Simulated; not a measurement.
Single-point calculation of Ge₈Mo₃W

- system: Ge₈Mo₃W (12 atoms in the cell)
- method: DFT, PBE, plane waves, PAW, no spin polarisation

The structure was made by a generator, so it may or may not be a known phase. Figures and captions count atoms from 1; the log counts them from 0 in places.

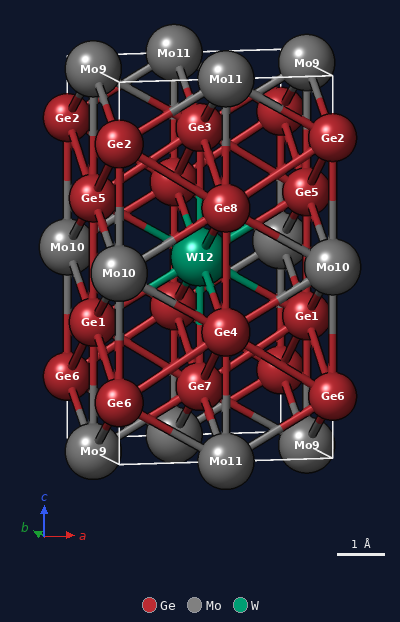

**Figure 1.** The structure as given in the input (ball-and-stick view of the cell of the calculation, seen slightly off an axis; atoms are numbered from 1 in the order of the input). Near neighbours in the crystal (not all of them lie inside the picture): Ge has 5 Ge at 2.69 to 2.78 Å, 3 Mo at 2.72 to 2.80 Å and 2 W at 2.72 Å; Ge has 5 Ge at 2.68 to 2.77 Å and 5 Mo at 2.71 to 2.80 Å; Ge has 5 Ge at 2.67 to 2.78 Å, 4 Mo at 2.71 Å and 1 W at 2.81 Å; Mo has 10 Ge at 2.71 to 2.80 Å; W has 10 Ge at 2.72 to 2.81 Å.

**Input file**
```yaml
crystal:
  lattice:
    - [4.7213432681, 0.0, 0.0]
    - [0.0, 4.7213432681, 0.0]
    - [0.0, 0.0, 8.2866489632]
  atoms:
    - { symbol: Ge, position: [0.0, 0.5, 0.3377485406] }
    - { symbol: Ge, position: [0.0, 0.0, 0.8382077202] }
    - { symbol: Ge, position: [0.5, 0.5, 0.8386370293] }
    - { symbol: Ge, position: [0.5, 0.0, 0.3377485406] }
    - { symbol: Ge, position: [0.0, 0.5, 0.6622514594] }
    - { symbol: Ge, position: [0.0, 0.0, 0.1617922798] }
    - { symbol: Ge, position: [0.5, 0.5, 0.1613629707] }
    - { symbol: Ge, position: [0.5, 0.0, 0.6622514594] }
    - { symbol: Mo, position: [0.0, 0.5, 0.0] }
    - { symbol: Mo, position: [0.0, 0.0, 0.5] }
    - { symbol: Mo, position: [0.5, 0.0, 0.0] }
    - { symbol: W, position: [0.5, 0.5, 0.5] }
basis:
  ecutwfc: 420
  precision: f64
kpoints:
  mp_grid: { grid: [8, 8, 6] }
hamiltonian:
  xc: pbe
scf:
  occupations: { method: fermi_dirac, width: 0.3 }
  eigensolver: { kind: davidson }
output:
  forces: true
  eigenvalues: true
  stress: true
```

Hardware: 1 thread of Arm Neoverse V2, 24 GiB of memory available, shared host.

Launched with:
```bash
dft run input.yaml --threads 1 --pin off --max-ram 2560MiB --backend cpu --events-out ev --progress --plain --runs-dir out
```

**Output**
```
band count auto-derived: 108 (N_el = 168.0; filled up to band 84; 101 by the electrons, moments and atoms)
Engine: dft, aarch64-unknown-linux-gnu
Pseudopotentials: kind: paw
Pseudopotential: Ge, paw, valence charge 14, recommended cutoff 420 eV (normal), Ge.paw
Pseudopotential: Mo, paw, valence charge 14, recommended cutoff 420 eV (normal), Mo.paw
Pseudopotential: W, paw, valence charge 14, recommended cutoff 420 eV (normal), W.paw
Functional definition: PBE
  parameter kappa = 0.804
  parameter beta = 0.06672455060314922
  exchange = pbe_x(kappa = kappa, mu = beta*pi^2/3)
  correlation = pbe_c(beta = beta)
Crystal: 12 atoms, lattice volume = 184.718 Å³
Basis set: ecut = 420 eV, 3595 PW (Γ), exchange–correlation on 64×64×120 points (8 copies of the dense FFT grid, shifted against one another)
Bands: 108, of which v1, the nominal top of the filled ones, is band 84 counted from 1 (83 counted from 0)
Symmetry: 16 space group operations
Space group: P4/mmm (ITA 123), of the structure as read, at distance tolerance 5.7e-5 Å
k-points: 60 of 384
Non-local potential: Ge, projectors of the file, l = 0: 2, l = 1: 2, l = 2: 3, l = 3: 1
Non-local potential: Mo, projectors of the file, l = 0: 3, l = 1: 2, l = 2: 2, l = 3: 1
Non-local potential: W, projectors of the file, l = 0: 3, l = 1: 2, l = 2: 2, l = 3: 1
PAW form: soft (Blöchl's): semilocal exchange-correlation on the pseudo side does not see the compensation charge
PAW one-centre angular grid: Ge, 590 points (default); XC on 64 Gauss nodes
PAW one-centre angular grid: Mo, 590 points (default); XC on 64 Gauss nodes
PAW one-centre angular grid: W, 590 points (default); XC on 64 Gauss nodes
Initial density: superposition of atomic densities (neutral atoms: chi_scale 0, normalization atom), corrected by the library's trained network
Initial wavefunctions: pseudopotential atomic-orbital guess
Functional: x = pbe(κ = 0.804, μ = 0.2195149727645171), c = pbe(β = 0.06672455060314922)
SCF iter   1: F=—  HF=-59614.332882 eV  |F-HF|=—  |Δ(HF+E_count)|=         —  Δρ=4.00e-3  dr2=1.47e-2  ethr=1.77e-3  ⟨swp⟩=6.3  Hψ=25461  notcnv=0
preconditioner: auto → Kerker (q_TF=auto, 2.685 Å⁻¹)  [metal: Δε(μ)=0.037 eV  Ē_g=20.155 eV  σ=0.300 eV  W_gap=0.03  n_scr=58 (ndim 8)  ℏωp=31.9 eV  f_vac=0.000  D(μ)=3.79/eV (n_scr^D=20)]
SCF iter   2: F=—  HF=-59614.335752 eV  |F-HF|=—  |Δ(HF+E_count)|=   2.87e-3  Δρ=2.32e-3  dr2=5.77e-3  ethr=8.78e-6  ⟨swp⟩=3.0  Hψ=12957  notcnv=0
iter 3 solved again at ethr=1.02e-7 eV; its pass at ethr=3.44e-6 eV (dr2=1.71e-4 eV) is discarded
SCF iter   3: F=—  HF=-59614.336531 eV  |F-HF|=—  |Δ(HF+E_count)|=   7.79e-4  Δρ=2.64e-4  dr2=1.60e-4  ethr=1.02e-7  ⟨swp⟩=4.0  Hψ=27800  notcnv=0
SCF iter   4: F=—  HF=-59614.336464 eV  |F-HF|=—  |Δ(HF+E_count)|=   6.67e-5  Δρ=1.33e-4  dr2=4.68e-5  ethr=9.50e-8  ⟨swp⟩=3.0  Hψ=14789  notcnv=0
SCF iter   5: F=—  HF=-59614.336750 eV  |F-HF|=—  |Δ(HF+E_count)|=   2.86e-4  Δρ=3.88e-5  dr2=6.28e-6  ethr=2.78e-8  ⟨swp⟩=3.0  Hψ=12436  notcnv=0
SCF iter   6: F=—  HF=-59614.336749 eV  |F-HF|=—  |Δ(HF+E_count)|=   8.67e-7  Δρ=7.44e-6  dr2=3.98e-7  ethr=3.74e-9  ⟨swp⟩=3.4  Hψ=13027  notcnv=0
SCF iter   7: F=-59614.336749 eV  HF=-59614.336749 eV  |F-HF|=3.95e-8  |Δ(HF+E_count)|=   2.36e-8  Δρ=2.79e-6  dr2=3.22e-8  ethr=2.37e-10  ⟨swp⟩=3.5  Hψ=13642  notcnv=0
SCF 1 converged in 7 iterations: F = -59614.336749 eV  dr2 = 3.22e-8
  Residual-converged pass: ⟨swp⟩=3.0  Hψ=14354  notcnv=0  max |occ|·‖R‖ = 6.3e-6 eV (tolerance 6.7e-6 eV)  dr2=3.11e-8  dr2_onsite=1.33e-8  max |Δocc| = 2.3e-10
  greatest PAW one-centre occupation: 0.999 electrons in one spin orbital (limit 2), on the W atom at site 11 (counted from 0), in its partial waves of l = 0
```

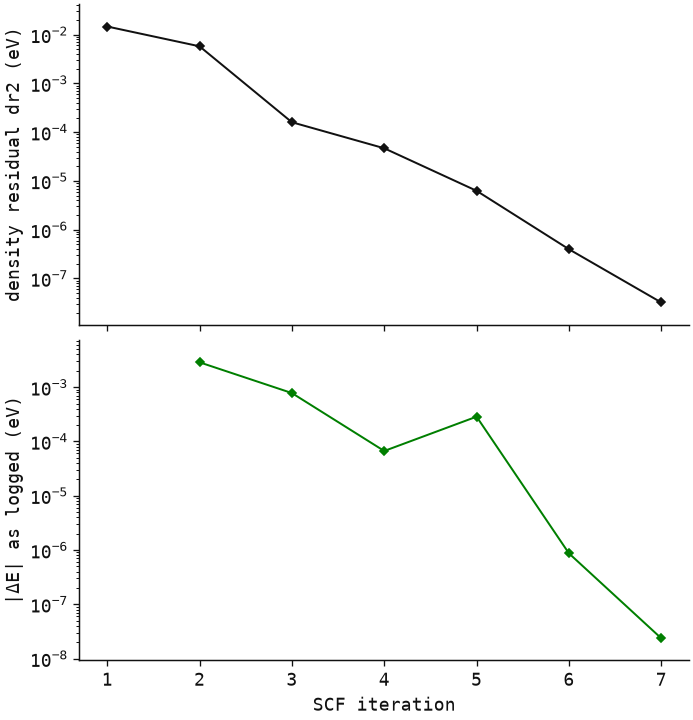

**Figure 2.** Convergence of the self-consistent field: density residual dr2 and size of the energy change against the SCF iteration. The residual falls at every step.

```
SCF converged after 7 iterations
Free energy (F): -59614.336749 eV
Harris-Foulkes:  -59614.336749 eV  (|F-HF|=3.95e-8)
Internal energy: -59613.136445 eV  (E = F + TS)
E sigma→0 (E₀):  -59613.736597 eV
Entropy (-TS):   -1.200304 eV (-100.025 meV/atom)
Fermi energy:    16.782395 eV
--- Per-component energies (eV) ---
  E_band       = -786.870895
  E_kinetic    = 2678.447933
  E_local      = -18646.352274  (includes V_loc(G=0)·N_el)
  E_nonlocal   = 3781.635236
  E_hartree    = 7957.725201
  E_xc         = -1429.703933
  E_vxc        = -1453.815085  (∫ρ·V_xc dr)
  E_paw        = -34327.592864  (= ΣΔE_a)
  E_vpaw       = -3062.249262  (= ΣTr[D̂ρ^β])
  E_aug_tail   = 0.002745  (compensation charges beyond the density's cutoff)
  E_ewald      = -19627.298489
  E_smearing   = -1.200304  (= −TS)
  E_closure    = -0.000000  (closes the sum)
  Σ components = -59614.336749   (vs F -59614.336749, Δ=0.00e0)
--- Forces (eV/Å), atoms counted from 1 ---
  atom   1  Ge    -0.00000000     0.00000000    -0.07263974
  atom   2  Ge     0.00000000     0.00000000    -0.07130211
  atom   3  Ge     0.00000000     0.00000000    -0.08512566
  atom   4  Ge    -0.00000000     0.00000000    -0.07263974
  atom   5  Ge    -0.00000000     0.00000000     0.07263974
  atom   6  Ge     0.00000000     0.00000000     0.07130211
  atom   7  Ge     0.00000000     0.00000000     0.08512566
  atom   8  Ge    -0.00000000     0.00000000     0.07263974
  atom   9  Mo     0.00000000    -0.00000000     0.00000000
  atom  10  Mo     0.00000000     0.00000000     0.00000000
  atom  11  Mo     0.00000000     0.00000000     0.00000000
  atom  12  W      0.00000000    -0.00000000     0.00000000
  max |Σ_I F_I| component: 1.39e-17 eV/Å
--- Stress (GPa, compression-positive) ---
        0.581010       0.000000       0.000000
        0.000000       0.581010       0.000000
        0.000000       0.000000       2.238404
  P = ⅓ Tr σ = 1.1335 GPa (11.335 kbar)
--- Band table (eV; the first three rows and the last of 60) ---
  k-point 0: bands = ["-57.2085", "-44.1391", "-44.1263", "-44.1065", "-21.5049", "-21.5049", "-21.4597", "-18.3333", "-18.3333", "-18.2891", "-18.2891", "-18.2448", "-18.2377", "-18.2084", "-18.1966", "-18.1966", "-7.9548", "-7.9204", "-7.9204", "-7.9113", "-7.9074", "-7.9072", "-7.8979", "-7.8979", "-7.8979", "-7.8973", "-7.8929", "-7.8808", "-7.8808", "-7.8772", "-7.8588", "-7.8576", "-7.8576", "-7.8559", "-7.8555", "-7.8517", "-7.8275", "-7.8182", "-7.8182", "-7.8181", "-7.8119", "-7.8119", "-7.8101", "-7.8040", "-7.7989", "-7.7989", "-7.7947", "-7.7819", "-7.7798", "-7.7798", "-7.7760", "-7.7756", "-7.7756", "-7.7744", "-7.7680", "-7.7598", "3.3008", "5.0481", "6.3535", "7.2717", "7.3375", "10.4933", "10.4955", "10.8548", "10.8548", "10.8824", "11.5783", "11.5783", "11.9752", "12.7230", "12.8527", "13.9547", "14.0789", "14.0789", "14.1842", "14.4873", "14.4873", "15.2048", "15.6141", "15.6141", "16.2588", "16.2588", "16.3799", "16.3799", "17.1432", "17.3039", "18.5626", "18.7488", "18.8722", "18.8758", "19.3816", "19.4395", "19.6708", "19.6797", "20.0482", "20.0482", "20.2702", "20.2898", "20.2898", "20.8630", "20.9068", "21.4088", "21.6367", "21.6367", "21.8674", "22.4862", "22.4862", "23.2028"]
  k-point 1: bands = ["-57.2085", "-44.1391", "-44.1263", "-44.1065", "-21.5049", "-21.5049", "-21.4597", "-18.3333", "-18.3333", "-18.2891", "-18.2891", "-18.2444", "-18.2382", "-18.2084", "-18.1966", "-18.1966", "-7.9511", "-7.9184", "-7.9184", "-7.9098", "-7.9066", "-7.9058", "-7.8986", "-7.8965", "-7.8961", "-7.8961", "-7.8934", "-7.8854", "-7.8847", "-7.8847", "-7.8633", "-7.8622", "-7.8622", "-7.8605", "-7.8525", "-7.8486", "-7.8196", "-7.8175", "-7.8138", "-7.8138", "-7.8106", "-7.8080", "-7.8080", "-7.8039", "-7.7991", "-7.7989", "-7.7947", "-7.7815", "-7.7815", "-7.7815", "-7.7774", "-7.7774", "-7.7764", "-7.7750", "-7.7684", "-7.7627", "3.3661", "4.7721", "6.7187", "7.2859", "7.3540", "10.2140", "10.3480", "10.3633", "10.8913", "10.8913", "11.5104", "11.5104", "12.6929", "13.0233", "13.1280", "13.9670", "14.1700", "14.1910", "14.1910", "14.5396", "14.5396", "15.2476", "15.5088", "15.5088", "15.7705", "15.7705", "16.9487", "16.9487", "17.1436", "17.3023", "18.0232", "18.0883", "18.5626", "18.6269", "18.7941", "18.8722", "19.8654", "19.8654", "20.0470", "20.1208", "20.1999", "20.1999", "20.8366", "21.0955", "21.4735", "21.4759", "21.9670", "22.0050", "22.0050", "22.2496", "22.2496", "23.6099"]
  k-point 2: bands = ["-57.2085", "-44.1391", "-44.1263", "-44.1065", "-21.5049", "-21.5049", "-21.4597", "-18.3333", "-18.3333", "-18.2891", "-18.2891", "-18.2433", "-18.2393", "-18.2084", "-18.1966", "-18.1966", "-7.9406", "-7.9128", "-7.9128", "-7.9092", "-7.9051", "-7.9022", "-7.9004", "-7.8990", "-7.8958", "-7.8943", "-7.8943", "-7.8934", "-7.8901", "-7.8901", "-7.8720", "-7.8720", "-7.8694", "-7.8667", "-7.8499", "-7.8457", "-7.8159", "-7.8120", "-7.8047", "-7.8047", "-7.8041", "-7.8035", "-7.7995", "-7.7995", "-7.7994", "-7.7989", "-7.7947", "-7.7864", "-7.7864", "-7.7823", "-7.7823", "-7.7803", "-7.7775", "-7.7774", "-7.7698", "-7.7694", "3.5580", "4.3086", "7.3155", "7.3879", "7.4517", "9.2524", "10.1022", "10.1453", "10.9966", "10.9966", "11.3468", "11.3468", "13.6673", "13.7270", "13.7818", "13.9987", "14.1344", "14.4800", "14.4800", "14.6963", "14.6963", "15.2303", "15.2303", "15.2483", "15.3165", "15.3165", "17.0086", "17.0145", "17.1444", "17.3106", "17.6403", "17.6403", "17.7166", "17.9183", "18.5626", "18.8720", "19.1531", "19.1531", "20.2464", "20.4472", "20.5332", "20.5332", "21.1209", "21.5914", "21.6529", "21.6529", "21.7274", "22.0655", "22.2558", "22.7788", "22.7788", "23.2558"]
  k-point 59: bands = ["-57.2085", "-44.1389", "-44.1163", "-44.1163", "-21.5084", "-21.5084", "-21.4581", "-18.3574", "-18.3536", "-18.2923", "-18.2923", "-18.2378", "-18.2228", "-18.2228", "-18.1839", "-18.1803", "-7.9267", "-7.9266", "-7.9266", "-7.9241", "-7.9230", "-7.9112", "-7.9105", "-7.9105", "-7.9016", "-7.8996", "-7.8996", "-7.8987", "-7.8980", "-7.8980", "-7.8960", "-7.8957", "-7.8476", "-7.8411", "-7.8411", "-7.8408", "-7.8262", "-7.8159", "-7.8159", "-7.8152", "-7.8083", "-7.8045", "-7.8045", "-7.8005", "-7.7909", "-7.7872", "-7.7872", "-7.7867", "-7.7850", "-7.7764", "-7.7764", "-7.7751", "-7.7613", "-7.7604", "-7.7604", "-7.7588", "6.7605", "6.7605", "6.7877", "6.8283", "7.1060", "7.2600", "7.2600", "7.2998", "11.5454", "12.0201", "12.0622", "12.0622", "12.3646", "12.4385", "12.4385", "12.4762", "14.5085", "14.5383", "14.5472", "14.5472", "14.6068", "14.6281", "14.6281", "14.6296", "16.6043", "16.6121", "16.7018", "16.7018", "18.5221", "18.5221", "18.5699", "18.7917", "19.3091", "19.5429", "19.5549", "19.5549", "20.1994", "20.2393", "20.2393", "20.2394", "20.3270", "20.3948", "20.4016", "20.4016", "22.8049", "22.8776", "22.8776", "23.1900", "23.1900", "23.2104", "23.2139", "23.2701"]
```

**Summary**

```csv
quantity,value
outcome,converged
space group (tolerance 0.01 Å),P4/mmm (123)
electrons treated,168
free energy,−59614.3367 eV
Fermi energy,16.782 eV
gap on the k-point mesh,none (metallic)
pressure,1.13 GPa
largest force (length of the vector),0.085 eV/Å
wall time,1.9 min
peak memory,0.9 GiB
```

**Remarks**

Settings chosen away from the usual ones: scf.occupations.method set to fermi_dirac (from gaussian); scf.occupations.width set to 0.3 (from 0.1); scf.eigensolver.kind set to davidson; basis.precision set to f64. These settings are looser than, or depart from, a standard set-up, so the numbers are not reference values for this system. Spin–orbit coupling is left out, which matters for W.
